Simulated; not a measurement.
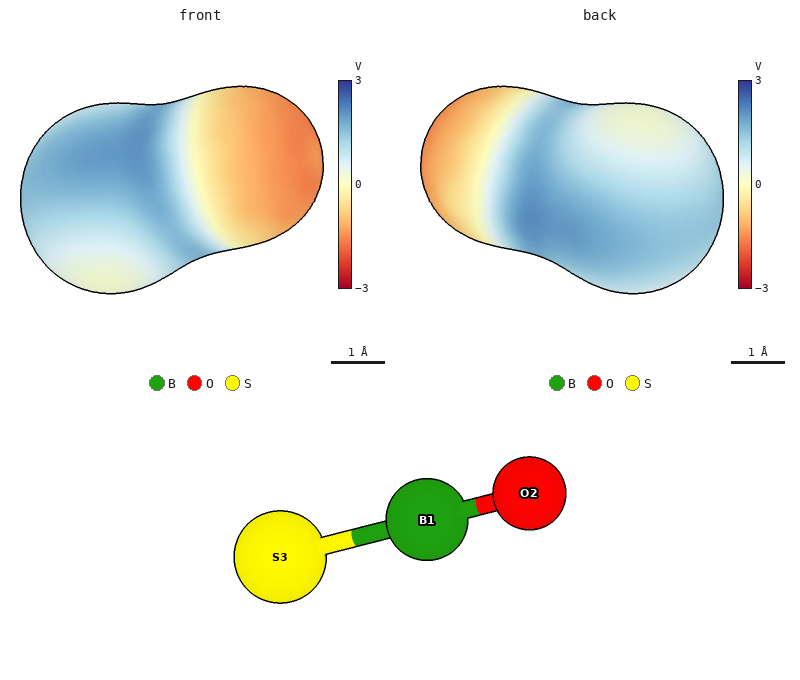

*BOS (SMILES O=B[S]) (doublet). The molecular electrostatic potential painted on the density surface at 0.004 e/bohr³, seen from the front and from behind; the colour scale runs from red (negative) to blue (positive). The bare structure is drawn below in the same view.*

Geometry: B3LYP-D3(BJ)/def2-SVP.

Method: isolated molecule in a Gaussian basis; Kohn-Sham density functional theory, functional PBE0.

Q: Where is the surface potential most negative and most positive?

A: The most negative region (about −1.6 V) lies over O2, the most positive (about +2.1 V) over B1. O2 is a likely acceptor of a hydrogen bond.

Q: What dipole moment does the calculation give?

A: Its dipole moment is 2.59 D.

Time and hardware: the run behind this (3 atoms in its input) needed 7.5 s of wall time on one thread of Arm Neoverse N1. The host was shared, so the time is rough. The program was a development build.
